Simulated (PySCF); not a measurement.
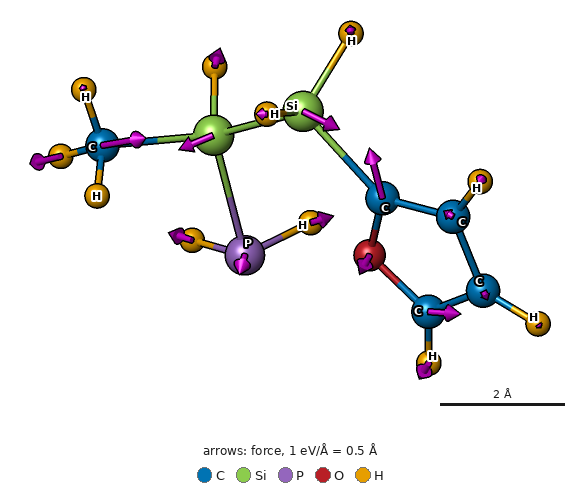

Starting geometry of C$_{5}$H$_{11}$OPSi$_{2}$ with the computed forces as purple arrows. The picture is a ball-and-stick view, seen from a free direction.

The start comes from GFN2-xTB. Its atoms were then displaced at random by about 0.01 Å.

Level of theory: PBE0-D3(BJ)/def2-SVP geometry optimisation, gas phase in PySCF. 

What follows when this structure is relaxed?

Answer. It isn't relaxed: the largest force vector, on a C atom, is 2.18 eV/Å. The final displacements have little in common with the starting forces (cosine between the two patterns 0.00). The largest move after the best rigid fit is that of an H atom, 1.58 Å. By element the largest moves are H 1.58 Å, Si 0.89 Å, O 0.76 Å, P 0.73 Å, C 0.71 Å. Near-neighbour distances that change, for instance: O–P 2.680 → 3.499 Å, C–H 1.054 → 1.101 Å, Si–Si 2.302 → 2.346 Å, C–Si 1.913 → 1.870 Å. Bond angles that change, for instance: Si–Si–H 116.1° → 109.1°, Si–Si–H 117.1° → 112.2°, P–Si–Si 110.2° → 105.9°. Among other motions, torsion angles change about C–Si by about 55°, Si–Si by about 45°. The energy falls by 41.0 kJ/mol in 26 geometry steps. Cost: 8.5 min on 1 thread of Arm Neoverse V2, on a shared host.
